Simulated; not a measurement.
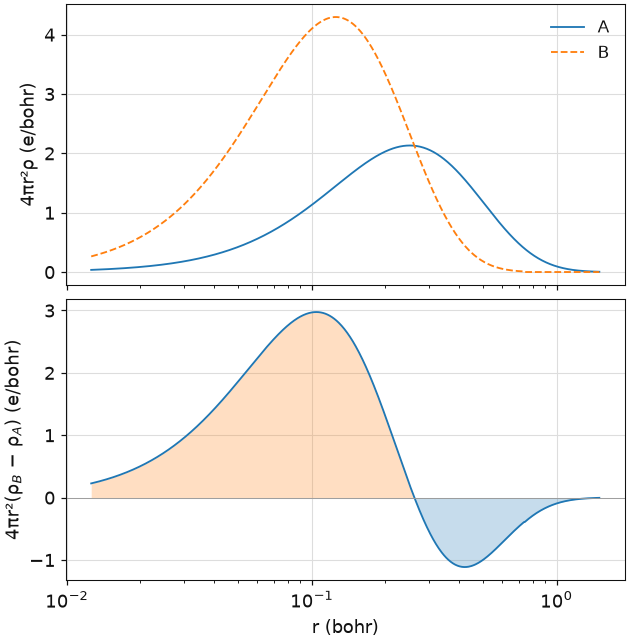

Two nuclei with the same 1 electrons, 1s1 (high spin), were computed: Be³⁺; O⁷⁺. The calculation used the in-house radial solver at this level: non-relativistic Kohn-Sham, LDA (Slater exchange, Perdew-Wang correlation), spin-polarised, spherical densities, point nucleus.

The plot shows both radial densities and the radial density of run B less that of run A; on the logarithmic r axis, areas aren't charges.

Question: Which run is A and which is B? Where does the charge move?

Answer: A is Be³⁺; B is O⁷⁺. B holds 0.44 electrons more than A where the difference is positive (most at r = 0.10 bohr) and 0.44 electrons fewer where it is negative (most at r = 0.42 bohr), with no net change. The larger nuclear charge draws every shell in.

Of two timed runs behind this, the shorter needed 0.05 s of wall time and the longer 0.06 s, on one thread (processor not recorded).
